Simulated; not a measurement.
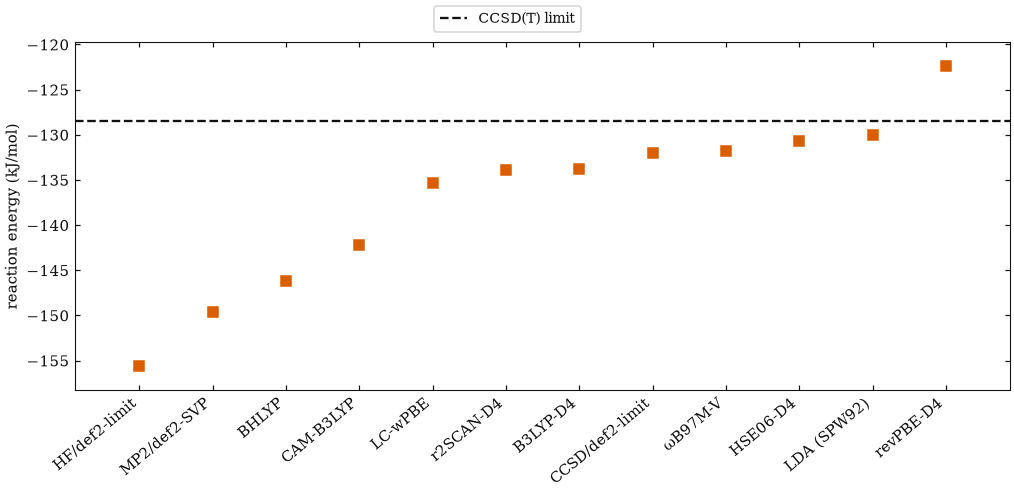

Electronic reaction energy of C₂H₄BClF₂ (CC(Cl)B(F)F) + H₂O (O) → BHOF₂ (OB(F)F) + C₂H₅Cl (CCCl) (SMILES in brackets) at several levels (functionals in def2-TZVPP unless a basis is named), isolated molecules at PBE0-D4 triple-zeta geometries, minima by their frequencies, no zero-point or thermal terms. The line is frozen-core CCSD(T) at the basis limit (MP2 extrapolated from triple and quadruple zeta, plus CCSD(T) less MP2 in a smaller set). No dispersion term is added to BHLYP, CAM-B3LYP and LC-wPBE. The distance of MP2/def2-SVP to the limit includes basis error.

Question: What range do the values span, the line included?

Answer: From −155.6 kJ/mol (HF/def2-limit) to −122.4 kJ/mol (revPBE-D4).

Question: Give the values.

Answer:
```csv
level,kJ/mol,less CCSD(T) limit
HF/def2-limit,−155.6,−27.2
MP2/def2-SVP,−149.6,−21.2
BHLYP,−146.2,−17.8
CAM-B3LYP,−142.2,−13.8
LC-wPBE,−135.4,−6.9
r2SCAN-D4,−133.9,−5.5
B3LYP-D4,−133.7,−5.3
CCSD/def2-limit,−132.0,−3.6
ωB97M-V,−131.8,−3.4
HSE06-D4,−130.7,−2.2
LDA (SPW92),−130.1,−1.6
revPBE-D4,−122.4,6.0
CCSD(T) limit,−128.4,0.0
```

Note: one conformer of each flexible molecule.
